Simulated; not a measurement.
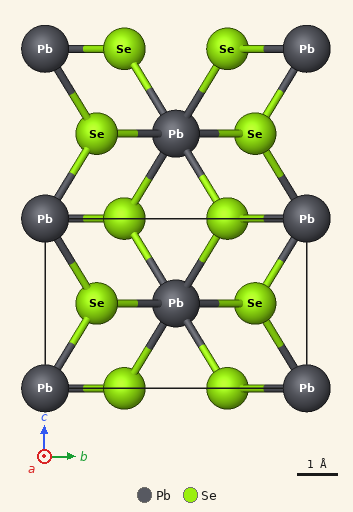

This is the input geometry for a relaxation of a crystal of PbSe2 (built on the rutile type). The picture is a ball-and-stick view of the cell of the calculation, repeated 1 × 1 × 2 with one cell outlined, seen along the a axis.

The calculation used DFT, r2SCAN+rVV10, plane waves, PAW.

Input
```yaml
crystal:
  lattice:
    - [6.5455534602, 0.0, 0.0]
    - [0.0, 6.5455534602, 0.0]
    - [0.0, 0.0, 4.2482273131]
  atoms:
    - { symbol: Pb, position: [0.0, 0.0, 0.0] }
    - { symbol: Pb, position: [0.5, 0.5, 0.5] }
    - { symbol: Se, position: [0.3028878725, 0.3028878725, 0.0] }
    - { symbol: Se, position: [0.1971121275, 0.8028878725, 0.5] }
    - { symbol: Se, position: [0.8028878725, 0.1971121275, 0.5] }
    - { symbol: Se, position: [0.6971121275, 0.6971121275, 0.0] }
kpoints:
  mp_grid: { grid: [4, 4, 6] }
hamiltonian:
  xc: r2scan
  dispersion: rvv10
scf:
  occupations: { method: fermi_dirac, width: 0.03 }
relax:
  f_tol: 0.01
  cell: {}
  max_steps: 120
```

Run as
```bash
dft run input.yaml --threads 2 --pin off --max-ram 2211MiB --backend cpu --events-out ev --progress --plain --runs-dir out
```

### Where does the relaxation end?

After 2 accepted moves (3 points after the start) the energy has fallen by 0.1 meV per atom. Largest force component: 0.013 eV/Å at the start, 0.008 eV/Å at the end. The pressure goes from 0.05 to −0.04 GPa. At 1 point the geometry stayed and the basis and grid were re-selected for the new cell (energy shift of less than 0.05 meV per atom at most each time). The atoms keep their places relative to the cell (all moves are under 0.005 Å). The volume changes by +0.3 %, with a = b 6.546 → 6.574 Å (+0.4 %), c 4.248 → 4.223 Å (−0.6 %). Among the contacts that change: Pb1–Se3 2.804 → 2.816 Å. The space group stays P4_2/mnm (No. 136). The run took 26 s on 2 threads of AMD EPYC 9R45 96-Core Processor (Zen 5), on a shared host, peak memory 1.1 GiB.

The structure at the end:

```xyz
6
Lattice="6.5743 0.0000 0.0000 0.0000 6.5743 0.0000 0.0000 0.0000 4.2234" Properties=species:S:1:pos:R:3 pbc="T T T"
Pb    0.0000    0.0000    0.0000
Pb    3.2871    3.2871    2.1117
Se    1.9910    1.9910    0.0000
Se    1.2961    5.2781    2.1117
Se    5.2781    1.2961    2.1117
Se    4.5833    4.5833    0.0000
```
